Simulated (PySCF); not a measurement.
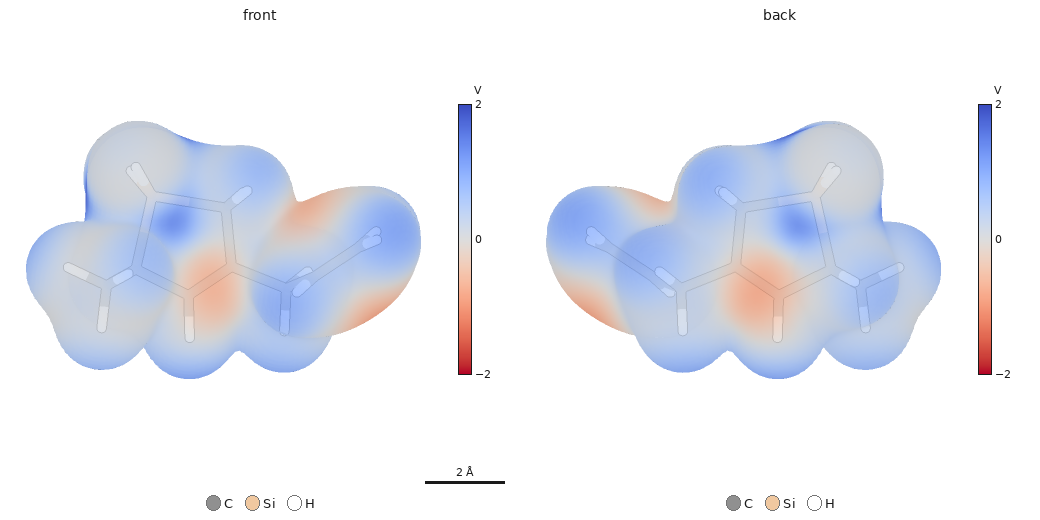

Figure. C8H14Si. The electrostatic potential painted on the density surface at 0.004 e/bohr³, seen from the front and from behind; the colour scale runs from red (negative) to blue (positive).

Geometry: GFN2-xTB.

Computed with PySCF, PBE0/pcSseg-1, SCF density, gas phase, non-relativistic.

Input file:

```
{"job": {"kind": "nmr", "xc": "PBE0", "basis": "pcSseg-1"}, "charge": 0, "multiplicity": 1}
C      3.535261    -0.481062     0.932737
C      2.539435    -0.665634     0.086871
C      1.838521     0.432123    -0.655257
C      0.382484     0.473115    -0.277939
C     -0.610997     0.133231    -1.085305
C     -2.029873     0.182905    -0.591595
C     -2.692605    -1.189283    -0.719310
Si    -1.859534     0.817099     1.207307
C      0.041412     0.909917     1.121869
H      3.930886     0.500968     1.137964
H      4.004329    -1.300480     1.451110
H      2.156507    -1.660857    -0.101844
H      1.929352     0.252704    -1.730372
H      2.309456     1.390501    -0.420137
H     -0.439988    -0.196837    -2.101458
H     -2.594777     0.880858    -1.219655
H     -2.678226    -1.530974    -1.753985
H     -2.167531    -1.923402    -0.111960
H     -3.727338    -1.146820    -0.386032
H     -2.346460    -0.146360     2.198178
H     -2.498073     2.121180     1.411563
H      0.543509     0.259773     1.840973
H      0.429498     1.914322     1.300739
```

Command:

```sh
OMP_NUM_THREADS=1 python probes_run.py task.json out
```

Q: Describe the electrostatic potential map.

A: The most negative region (about −0.8 V) lies over the π face of C1, C2, C4 and C5, the most positive (about +1.6 V) over Si8.

Q: How polar is the molecule by this calculation?

A: Its dipole moment is 0.19 D.

Cost: the PBE0/pcSseg-1 NMR shielding run behind this (23 atoms in its input) took 1.9 min (wall time) on one thread of Arm Neoverse N1, with a peak memory of 1.1 GiB. The host was shared with other jobs.
